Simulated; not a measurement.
# Dielectric response of AlAs (110) films, part 2 of 5

Wanted: ε of zincblende AlAs (110) by finite fields on slabs, and the band edges against the vacuum where run.

Plane-wave DFT, PBE, built-in PAW (set soft_1); PAW set soft_1 (the session's first sound run).

So far, gap on the k-mesh (eV): step 2 (relaxation, 10 atoms, units 5) 0.727.

**3. Single point on the relaxed film, 10 atoms, units 5**

The film was relaxed beforehand; a single point on the relaxed positions gives its levels and potential.

input.yaml reads:

```yaml
crystal:
  lattice:
    - [4.00222438, 0.0, 0.0]
    - [0.0, 5.66, 0.0]
    - [0.0, 0.0, 26.004448763]
  atoms:
    - { symbol: Al, position: [0.5, 0.555760477, 0.3617163676] }
    - { symbol: As, position: [0.0, 0.7637430396, 0.3340533323] }
    - { symbol: Al, position: [0.0, -0.0285333576, 0.4182914552] }
    - { symbol: As, position: [0.5, 0.2267202554, 0.4219274779] }
    - { symbol: Al, position: [0.5, 0.4782874304, 0.4999999958] }
    - { symbol: As, position: [0.0, 0.7363317748, 0.5000000069] }
    - { symbol: Al, position: [0.0, -0.0285333563, 0.5817085423] }
    - { symbol: As, position: [0.5, 0.2267202588, 0.5780725249] }
    - { symbol: Al, position: [0.5, 0.5557604605, 0.638283629] }
    - { symbol: As, position: [0.0, 0.7637430173, 0.6659466682] }
kpoints:
  mp_grid: { grid: [8, 6, 1] }
hamiltonian:
  xc: pbe
  pseudopotentials: { kind: paw, paw: { folder: soft_1 } }
scf:
  occupations: { method: fixed }
  convergence: { dr2_threshold: 1.0e-09 }
efield:
  axis: 3
  dipole_correction: true
  ramp_position: 0.97
  ramp_width: 0.06
output:
  eigenvalues: true
  write_potential: true
  write_density: true
  volumetric_format: npy
```

Launch:

```sh
$ dft run input.yaml --threads 4 --pin off --max-ram 8192MiB --backend cpu --events-out ev --progress --plain --runs-dir out
```

Numbers of over 12 decimals in the logs are rounded to 6 here.

The log of the run:

```text
[...]
Crystal: 10 atoms, lattice volume = 589.068 Å³
Basis set: ecut = 420 eV, 11581 PW (Γ)
Bands: 55, of which v1, the nominal top of the filled ones, is band 45 counted from 1 (44 counted from 0)
Symmetry: 2 space group operations
k-points: 20 of 48 (time reversal used)
[...]
SCF iter   1: F=—  HF=-26972.608415 eV  |F-HF|=—  |Δ(HF+E_count)|=         —  Δρ=2.41e-2  dr2=5.65e0  ethr=3.10e-3  p=0.000 e·Å  D=8.40e-14 V/Å  ΔV_dip=-0.00 eV  dr2_dipole=3.84e-8  V_vac-E_F(+/−)=7.05/7.05 eV  ⟨swp⟩=5.2  Hψ=3719  notcnv=0  defer=151
[...]
SCF iter   3: F=—  HF=-26971.066039 eV  |F-HF|=—  |Δ(HF+E_count)|=   2.26e-1  Δρ=3.83e-3  dr2=8.76e-2  ethr=1.13e-3  p=0.000 e·Å  D=7.60e-5 V/Å  ΔV_dip=-0.00 eV  dr2_dipole=9.34e-7  V_vac-E_F(+/−)=5.41/5.41 eV  ⟨swp⟩=2.4  Hψ=1331  notcnv=0  defer=159
density mixer auto → msr1: gapped (density of states about μ 0.13 of a free-electron gas's, 84 screened modes)
SCF iter   4: F=—  HF=-26971.067468 eV  |F-HF|=—  |Δ(HF+E_count)|=   1.43e-3  Δρ=1.21e-3  dr2=1.04e-2  ethr=9.74e-5  p=-0.000 e·Å  D=-1.34e-4 V/Å  ΔV_dip=0.00 eV  dr2_dipole=2.96e-6  V_vac-E_F(+/−)=5.30/5.30 eV  ⟨swp⟩=2.1  Hψ=1371  notcnv=0  defer=160
[...]
SCF iter  12: F=-26971.070857 eV  HF=-26971.070857 eV  |F-HF|=9.71e-10  |Δ(HF+E_count)|=   4.76e-9  Δρ=3.20e-7  dr2=6.71e-10  ethr=1.11e-12  p=-0.000 e·Å  D=-1.99e-7 V/Å  ΔV_dip=0.00 eV  dr2_dipole=1.64e-12  V_vac-E_F(+/−)=5.22/5.22 eV  ⟨swp⟩=16.1  Hψ=4920  notcnv=0
SCF 1 converged in 12 iterations: F = -26971.070857 eV  dr2 = 6.71e-10
[...]
SCF converged after 12 iterations
Free energy (F): -26971.070857 eV
[...]
Internal energy: -26971.070857 eV  (E = F + TS)
E sigma→0 (E₀):  -26971.070857 eV
Fermi energy:    -0.830019 eV
Dipole field:    D = 0.000001 V/Å  (p = 0.000003 e·Å, saw-weighted, corrected)
Work function:   Φ+ = 5.2250 eV   Φ− = 5.2250 eV
[...]
--- Band table (eV; the first three rows and the last of 20) ---
  k-point 0: bands = [... 41 lower, -1.3950, -1.2524, -1.1249, -0.8300, 0.7544, 0.9957, 1.3514, 1.7983, ... 6 higher]
  k-point 1: bands = [... 41 lower, -1.4892, -1.2276, -1.2079, -1.0220, 0.8556, 1.4009, 1.4153, 1.8300, ... 6 higher]
  k-point 2: bands = [... 41 lower, -1.4830, -1.4496, -1.4280, -1.2148, 1.0765, 1.4070, 1.6433, 1.7674, ... 6 higher]
  k-point 19: bands = [... 41 lower, -2.3579, -1.9680, -1.3782, -1.3767, 0.7085, 1.5683, 1.9992, 2.4049, ... 6 higher]
```

Wall time 12 s (4 threads of AMD EPYC 9R14 (Zen 4), shared host); peak memory 1.5 GiB.

In the SCF lines HF is the Harris–Foulkes energy and dr2 the Hartree energy of the density residual, in eV; the loop may stop once dr2 is under the threshold and the program's other checks hold. Hψ counts applications of the Hamiltonian.

This step gave:

| Property | Result |
| --- | --- |
| gap on the k-mesh | 0.7266 eV |
| dipole along the normal | 2.62e-6 e·Å |

Running mean over 2.001 Å of the planar mean; the ramp of the sawtooth is left out. Electron's electrostatic potential energy less the highest filled level against z:

```
z (Å)  electron's electrostatic potential energy less the highest filled level (eV)
    4                                                                          5.22
    6                                                                          5.19
    8                                                                          2.21
   10                                                                         -1.52
   12                                                                        -0.930
   14                                                                        -0.929
   16                                                                         -1.52
   18                                                                          2.19
   20                                                                          5.18
   22                                                                          5.22
```

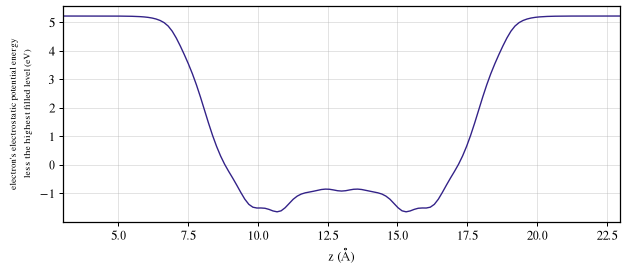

Electron's electrostatic potential energy less the highest filled level, plotted against z.

The gap is 0.73 eV, with the valence edge 5.22 eV and the conduction edge 4.50 eV under the upper vacuum level.

**4. Atoms held, 10 atoms, units 5, field 0.1 V/Å**

A sawtooth potential applies the field, turning back in the middle of the vacuum. With the dipole correction the typed value is the field outside the slab. The induced dipole is small, so the SCF threshold is tight.

input.yaml, as its differences from that of step 3:

```diff
@@ -23,3 +23,3 @@
   occupations: { method: fixed }
-  convergence: { dr2_threshold: 1.0e-09 }
+  convergence: { dr2_threshold: 1.0e-10 }
 efield:
@@ -27,6 +27,6 @@
   dipole_correction: true
-  ramp_position: 0.97
-  ramp_width: 0.06
+  ramp_position: 0.9544
+  ramp_width: 0.0913
+  amplitude: 0.1
 output:
-  eigenvalues: true
   write_potential: true
```

The log of the run:

```text
[...]
Crystal: 10 atoms, lattice volume = 589.068 Å³
Basis set: ecut = 420 eV, 11581 PW (Γ)
Bands: 55, of which v1, the nominal top of the filled ones, is band 45 counted from 1 (44 counted from 0)
Symmetry: 2 space group operations
k-points: 20 of 48 (time reversal used)
[...]
SCF iter   1: F=—  HF=-26972.614832 eV  |F-HF|=—  |Δ(HF+E_count)|=         —  Δρ=2.41e-2  dr2=5.65e0  ethr=3.10e-3  p=0.132 e·Å  D=4.06e-2 V/Å  ΔV_dip=-1.06 eV  dr2_dipole=9.96e-4  V_vac-E_F(+/−)=7.63/6.40 eV  ⟨swp⟩=5.2  Hψ=3721  notcnv=0  defer=150
[...]
SCF iter  14: F=-26971.077088 eV  HF=-26971.077088 eV  |F-HF|=5.82e-11  |Δ(HF+E_count)|=  1.46e-10  Δρ=6.09e-8  dr2=1.38e-11  ethr=1.00e-12  p=0.125 e·Å  D=3.83e-2 V/Å  ΔV_dip=-1.00 eV  dr2_dipole=5.42e-14  V_vac-E_F(+/−)=5.84/4.54 eV  ⟨swp⟩=15.8  Hψ=4141  notcnv=0
SCF 1 converged in 14 iterations: F = -26971.077088 eV  dr2 = 1.38e-11
[...]
SCF converged after 14 iterations
[...]
Free energy (F): -26971.077088 eV
[...]
Internal energy: -26971.077088 eV  (E = F + TS)
E sigma→0 (E₀):  -26971.077088 eV
Fermi energy:    -0.829361 eV
Dipole field:    D = 0.038280 V/Å  (p = 0.124617 e·Å, saw-weighted, corrected)
Work function:   not extracted (applied field tilts the vacuum); planar V_es + V_field profile in the machine report
[...]
--- Band table (eV; the first three rows and the last of 20) ---
  k-point 0: bands = [... 41 lower, -1.3966, -1.2513, -1.1258, -0.8294, 0.7527, 0.9931, 1.3520, 1.7967, ... 6 higher]
  k-point 1: bands = [... 41 lower, -1.4898, -1.2273, -1.2092, -1.0207, 0.8539, 1.3846, 1.4284, 1.8305, ... 6 higher]
  k-point 2: bands = [... 41 lower, -1.4840, -1.4595, -1.4160, -1.2140, 1.0742, 1.4061, 1.6372, 1.7722, ... 6 higher]
  k-point 19: bands = [... 41 lower, -2.3580, -1.9688, -1.3962, -1.3583, 0.7067, 1.5686, 1.9982, 2.4007, ... 6 higher]
```

Wall time 13 s (4 threads); peak memory 1.5 GiB; 49 s of CPU time.

This step gave:

* gap on the k-mesh: 0.7242 eV
* dipole along the normal: 0.1246 e·Å

The dipole is 0.125 e·Å, and the gap on the mesh 0.724 eV.

**5. Single point, 10 atoms, units 5, field -0.1 V/Å**

input.yaml, as its differences from that of step 4:

```diff
@@ -29,3 +29,3 @@
   ramp_width: 0.0913
-  amplitude: 0.1
+  amplitude: -0.1
 output:
```

The log of the run:

```text
[...]
Crystal: 10 atoms, lattice volume = 589.068 Å³
Basis set: ecut = 420 eV, 11581 PW (Γ)
Bands: 55, of which v1, the nominal top of the filled ones, is band 45 counted from 1 (44 counted from 0)
Symmetry: 2 space group operations
k-points: 20 of 48 (time reversal used)
[...]
k-point 0: bands = [... 41 lower, -1.3965, -1.2512, -1.1256, -0.8292, 0.7529, 0.9932, 1.3521, 1.7968, ... 6 higher]
  k-point 1: bands = [... 41 lower, -1.4896, -1.2271, -1.2091, -1.0205, 0.8540, 1.3847, 1.4285, 1.8306, ... 6 higher]
  k-point 2: bands = [... 41 lower, -1.4838, -1.4593, -1.4159, -1.2139, 1.0744, 1.4063, 1.6374, 1.7724, ... 6 higher]
  k-point 19: bands = [... 41 lower, -2.3579, -1.9686, -1.3960, -1.3581, 0.7068, 1.5688, 1.9984, 2.4009, ... 6 higher]
[key lines of the parts left out:]
SCF converged after 14 iterations
Free energy (F): -26971.077088 eV
Fermi energy:    -0.829200 eV
Dipole field:    D = -0.038280 V/Å  (p = -0.124617 e·Å, saw-weighted, corrected)
```

It took 13 s on 4 threads; peak memory 1.5 GiB; 49 s of CPU time.

The dipole is -0.125 e·Å, and the gap on the mesh 0.724 eV.

**6. Response with the atoms held, 10 atoms, units 5**

This step: plane-wave DFT, PBE, built-in PAW (set soft_1); response to a field along the normal, atoms held; PAW set soft_1.

The two fields give this film's response with the atoms held: the electronic part.

This step gave:

* equivalent conductor thickness p/(ε₀AE): 9.955 Å
* distance between the outer atoms: 8.631 Å
* thickness: 10.01 Å
* inner field over outer field: 0.09154
* local ε in the middle: 10.92

Local field over the applied field, running mean. From the potentials at -0.1 and 0.1 V/Å; running mean over 2.001 Å, taken twice. Table of local field over applied field by z:

```
z (Å)  local field over applied field
    4                           0.999
    5                           0.988
    6                           0.926
    7                           0.726
    8                           0.411
    9                           0.161
   10                          0.0821
   11                          0.0920
   12                          0.0948
   13                          0.0899
   14                          0.0948
   15                          0.0920
   16                          0.0821
   17                           0.160
   18                           0.410
   19                           0.725
   20                           0.925
   21                           0.988
```

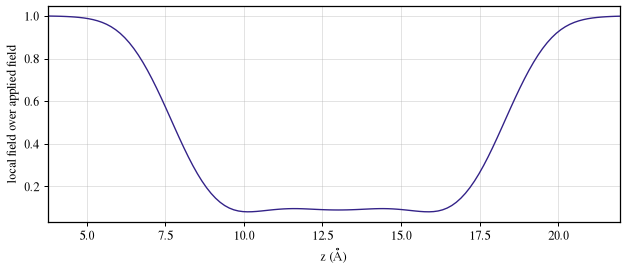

Local field over applied field, plotted against z.

The induced electron density oscillates, so the rows of the table below give means over windows of 2.02 Å about each position, cut where the curve ends. Its maxima inside the range that stand out by 2 % of the span (Å: e/Å³ per V/Å): 7.7: 0.00305, 9.2: 9.3e-4, 11.6: 8.0e-4, 13.6: 6.2e-4, 15.6: 9.3e-4, 17.0: -6.7e-4. Its minima: 9.0: 6.7e-4, 10.4: -9.3e-4, 12.4: -6.2e-4, 14.4: -8.0e-4, 16.8: -9.3e-4, 18.3: -0.00305.

Electrons, planar mean, per unit field. The induced electron density by z; means over each step:

```
z (Å)  induced electron density (e/Å³ per V/Å)
 4.77                                   4.7e-5
 6.79                                  0.00147
 8.81                                  0.00118
10.83                                  -1.4e-4
12.85                                   2.5e-5
14.87                                   4.4e-5
16.89                                  -7.0e-4
18.91                                 -0.00183
20.93                                  -8.9e-5
```

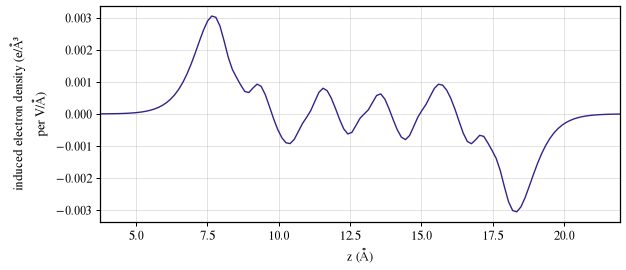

Induced electron density against z.

By hand: between -0.1 and 0.1 V/Å the dipole changes by 0.2492 e·Å, a slope of 1.246 e·Å²/V. A perfect conductor of thickness t has p = ε₀AEt, so t = 180.95 × 1.246 / 22.653 = 9.95 Å (e/ε₀ = 180.95 V·Å, A in Å²).

The induced dipole is that of a conductor 9.95 Å thick.

**7. Relaxing in the field, 10 atoms, field 0.05 V/Å**

This step: plane-wave DFT, PBE, built-in PAW (set soft_1); PAW set soft_1.

Now the atoms may follow the field. A weak field makes forces of meV/Å to tens of meV/Å, so the force tolerance is set well below the usual one.

input.yaml, as its differences from that of step 5:

```diff
@@ -29,3 +29,6 @@
   ramp_width: 0.0913
-  amplitude: -0.1
+  amplitude: 0.05
+relax:
+  f_tol: 0.0006
+  max_steps: 70
 output:
```

The log of the run:

```text
[...]
Crystal: 10 atoms, lattice volume = 589.068 Å³
Basis set: ecut = 420 eV, 11581 PW (Γ), exchange–correlation on 54×80×360 points (8 copies of the dense FFT grid, shifted against one another)
Bands: 55, of which v1, the nominal top of the filled ones, is band 45 counted from 1 (44 counted from 0)
Symmetry: 2 space group operations
k-points: 20 of 48 (time reversal used)
[...]
SCF iter   1: F=—  HF=-26972.609802 eV  |F-HF|=—  |Δ(HF+E_count)|=         —  Δρ=2.41e-2  dr2=5.65e0  ethr=3.10e-3  p=0.066 e·Å  D=2.03e-2 V/Å  ΔV_dip=-0.53 eV  dr2_dipole=2.46e-4  V_vac-E_F(+/−)=7.34/6.72 eV  ⟨swp⟩=5.2  Hψ=3662  notcnv=0  defer=149
[...]
SCF iter  14: F=-26971.072261 eV  HF=-26971.072261 eV  |F-HF|=5.82e-11  |Δ(HF+E_count)|=  1.02e-10  Δρ=6.02e-8  dr2=1.40e-11  ethr=1.00e-12  p=0.062 e·Å  D=1.91e-2 V/Å  ΔV_dip=-0.50 eV  dr2_dipole=1.43e-13  V_vac-E_F(+/−)=5.53/4.88 eV  ⟨swp⟩=7.0  Hψ=4860  notcnv=0
SCF 1 converged in 14 iterations: F = -26971.072261 eV  dr2 = 1.40e-11
[...]
relax step   1: F+E_penalty+E_count = -26971.07226114 eV  Δ(F+E_penalty+E_count) = +0.000e0 eV  max|allowed force component| = 1.334e-2 eV/Å  Δτ_max = 0.0000 Å  (14 SCF iters, accepted)
[...]
SCF iter   8: F=-26971.072286 eV  HF=-26971.072286 eV  |F-HF|=3.64e-11  |Δ(HF+E_count)|=  7.64e-11  Δρ=6.64e-8  dr2=1.99e-11  ethr=1.00e-12  p=0.063 e·Å  D=1.94e-2 V/Å  ΔV_dip=-0.51 eV  dr2_dipole=8.34e-13  V_vac-E_F(+/−)=5.53/4.89 eV  ⟨swp⟩=7.0  Hψ=4945  notcnv=0
SCF 2 converged in 8 iterations: F = -26971.072286 eV  dr2 = 1.99e-11
relax step   2: F+E_penalty+E_count = -26971.07228554 eV  Δ(F+E_penalty+E_count) = -2.440e-5 eV  max|allowed force component| = 1.796e-3 eV/Å  Δτ_max = 0.0013 Å  (8 SCF iters, accepted)
SCF iter   1: F=—  HF=-26971.072273 eV  |F-HF|=—  |Δ(HF+E_count)|=         —  Δρ=2.53e-5  dr2=3.92e-6  ethr=1.73e-7  p=0.063 e·Å  D=1.94e-2 V/Å  ΔV_dip=-0.51 eV  dr2_dipole=4.11e-8  V_vac-E_F(+/−)=5.53/4.89 eV  ⟨swp⟩=2.1  Hψ=1815  notcnv=0  defer=160
[...]
SCF iter   7: F=-26971.072287 eV  HF=-26971.072287 eV  |F-HF|=1.20e-10  |Δ(HF+E_count)|=  1.82e-10  Δρ=1.03e-7  dr2=5.94e-11  ethr=1.00e-12  p=0.063 e·Å  D=1.95e-2 V/Å  ΔV_dip=-0.51 eV  dr2_dipole=1.89e-12  V_vac-E_F(+/−)=5.53/4.89 eV  ⟨swp⟩=7.0  Hψ=5231  notcnv=0
SCF 3 converged in 7 iterations: F = -26971.072287 eV  dr2 = 5.94e-11
relax step   3: F+E_penalty+E_count = -26971.07228688 eV  Δ(F+E_penalty+E_count) = -1.336e-6 eV  max|allowed force component| = 2.765e-4 eV/Å  Δτ_max = 0.0008 Å  (7 SCF iters, accepted)
NSCF: frozen V_eff on 20 k-points
[...]
SCF converged after 7 iterations
[...]
Free energy (F): -26971.072287 eV
[...]
Internal energy: -26971.072287 eV  (E = F + TS)
E sigma→0 (E₀):  -26971.072287 eV
Fermi energy:    -0.829765 eV
Dipole field:    D = 0.019454 V/Å  (p = 0.063330 e·Å, saw-weighted, corrected)
Work function:   not extracted (applied field tilts the vacuum); planar V_es + V_field profile in the machine report
[...]
--- Forces (eV/Å), atoms counted from 1 ---
  atom   1  Al     0.00000000     0.00004126     0.00008515
  atom   2  As     0.00000000    -0.00004933     0.00017937
  atom   3  Al     0.00000000     0.00008719    -0.00027625
  atom   4  As     0.00000000     0.00018843     0.00003675
  atom   5  Al     0.00000000    -0.00003479    -0.00001650
  atom   6  As     0.00000000    -0.00001343    -0.00005465
  atom   7  Al     0.00000000     0.00001674    -0.00026647
  atom   8  As     0.00000000    -0.00016339     0.00006777
  atom   9  Al     0.00000000    -0.00012182     0.00002548
  atom  10  As     0.00000000     0.00004837     0.00022229
  max |Σ_I F_I| component: 2.93e-6 eV/Å
--- Band table (eV; the first three rows and the last of 20) ---
  k-point 0: bands = [... 41 lower, -1.3954, -1.2522, -1.1252, -0.8298, 0.7542, 0.9950, 1.3515, 1.7979, ... 6 higher]
  k-point 1: bands = [... 41 lower, -1.4894, -1.2276, -1.2083, -1.0217, 0.8554, 1.3966, 1.4190, 1.8299, ... 6 higher]
  k-point 2: bands = [... 41 lower, -1.4832, -1.4519, -1.4255, -1.2148, 1.0761, 1.4069, 1.6423, 1.7680, ... 6 higher]
  k-point 19: bands = [... 41 lower, -2.3578, -1.9683, -1.3860, -1.3689, 0.7081, 1.5681, 1.9989, 2.4042, ... 6 higher]
--- Relaxed structure (3 steps of the walk, 3 accepted, 0 SCFs on fresh bases) ---
  F+E_penalty+E_count = -26971.07228688 eV   max|allowed force component| = 2.765e-4 eV/Å
  atoms:
    - { symbol: Al, position: [0.5, 0.555709, 0.361746] }
    - { symbol: As, position: [0.0, 0.763620, 0.334032] }
    - { symbol: Al, position: [0.0, -0.028521, 0.418296] }
    - { symbol: As, position: [0.5, 0.226690, 0.421916] }
    - { symbol: Al, position: [0.5, 0.478262, 0.500021] }
    - { symbol: As, position: [0.0, 0.736334, 0.499960] }
    - { symbol: Al, position: [0.0, -0.028534, 0.581718] }
    - { symbol: As, position: [0.5, 0.226762, 0.578066] }
    - { symbol: Al, position: [0.5, 0.555809, 0.638319] }
    - { symbol: As, position: [0.0, 0.763869, 0.665926] }
```

Elapsed: 24 s, on 4 threads; peak memory 1.3 GiB.

Hardly anything moved in the relaxation; the energy changed by under 0.2 meV an atom.

This step gave:

* gap on the k-mesh: 0.7263 eV
* dipole along the normal: 0.06333 e·Å

The relaxation took 3 steps and lowered the energy by 2.6e-5 eV; the largest force on the free atoms ends at 2.8e-4 eV/Å.

The dipole is 0.0633 e·Å, and the gap on the mesh 0.726 eV.

**8. Field on, atoms free, 10 atoms, field -0.05 V/Å**

The opposite sign, again from the field-free geometry; the difference of the two cancels what relaxes without a field.

input.yaml, as its differences from that of step 7:

```diff
@@ -29,3 +29,3 @@
   ramp_width: 0.0913
-  amplitude: 0.05
+  amplitude: -0.05
 relax:
```

The log of the run:

```text
[...]
Crystal: 10 atoms, lattice volume = 589.068 Å³
Basis set: ecut = 420 eV, 11581 PW (Γ), exchange–correlation on 54×80×360 points (8 copies of the dense FFT grid, shifted against one another)
Bands: 55, of which v1, the nominal top of the filled ones, is band 45 counted from 1 (44 counted from 0)
Symmetry: 2 space group operations
k-points: 20 of 48 (time reversal used)
[...]
- { symbol: Al, position: [0.0, -0.028534, 0.418282] }
    - { symbol: As, position: [0.5, 0.226762, 0.421934] }
    - { symbol: Al, position: [0.5, 0.478262, 0.499979] }
    - { symbol: As, position: [0.0, 0.736334, 0.500040] }
    - { symbol: Al, position: [0.0, -0.028521, 0.581704] }
    - { symbol: As, position: [0.5, 0.226690, 0.578084] }
    - { symbol: Al, position: [0.5, 0.555709, 0.638254] }
    - { symbol: As, position: [0.0, 0.763620, 0.665968] }
[key lines of the parts left out:]
SCF converged after 7 iterations
Free energy (F): -26971.072287 eV
Fermi energy:    -0.829686 eV
Dipole field:    D = -0.019454 V/Å  (p = -0.063329 e·Å, saw-weighted, corrected)
```

It took 23 s on 4 threads; peak memory 1.3 GiB; 91 s of CPU time.

No atom moved by 0.005 Å in the relaxation.

The relaxation took 3 steps and lowered the energy by 2.6e-5 eV; the largest force on the free atoms ends at 2.8e-4 eV/Å.

The dipole is -0.0633 e·Å, and the gap on the mesh 0.726 eV.

**9. Response with the atoms relaxed, 10 atoms, units 5**

This step: plane-wave DFT, PBE, built-in PAW (set soft_1); response to a field along the normal, atoms relaxed; PAW set soft_1.

The two relaxed runs give the static response.

Numbers from this step:

| Item | Value |
| --- | --- |
| equivalent conductor thickness p/(ε₀AE) | 10.12 Å |
| inner field over outer field | 0.08808 |
| local ε in the middle | 11.35 |

Local field over the applied field, running mean. From the potentials at -0.05 and 0.05 V/Å; running mean over 2.001 Å, taken twice. Table of local field over applied field by z:

```
z (Å)  local field over applied field
    4                           0.999
    5                           0.988
    6                           0.921
    7                           0.732
    8                           0.425
    9                           0.135
   10                          0.0354
   11                          0.0758
   12                          0.0916
   13                          0.0822
   14                          0.0916
   15                          0.0759
   16                          0.0354
   17                           0.134
   18                           0.423
   19                           0.730
   20                           0.921
   21                           0.988
```

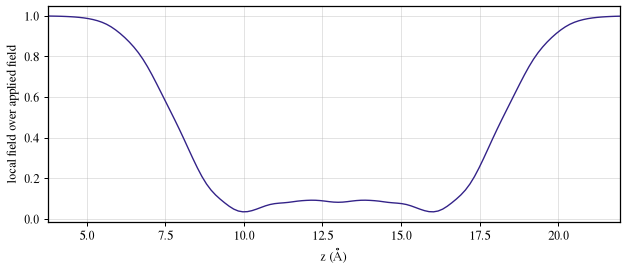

Local field over applied field against z.

The induced dipole is that of a conductor 10.12 Å thick.

(Continued in part 3 of 5.)

[Logs are printed without paths, hosts, clocks, repeated set-up lines and the standing remarks that a program may print on its own settings, such as how far it seeks lower states.]

[Hosts, paths, dates, database ids (printed as entryN), source tags and the programs' standing remarks are cut or masked in the printed files.]

[Maps of the electrostatic potential energy from the program leave out the sawtooth potential of an applied field or a dipole correction, so their vacuum need not be flat; planar profiles and work functions include it.]
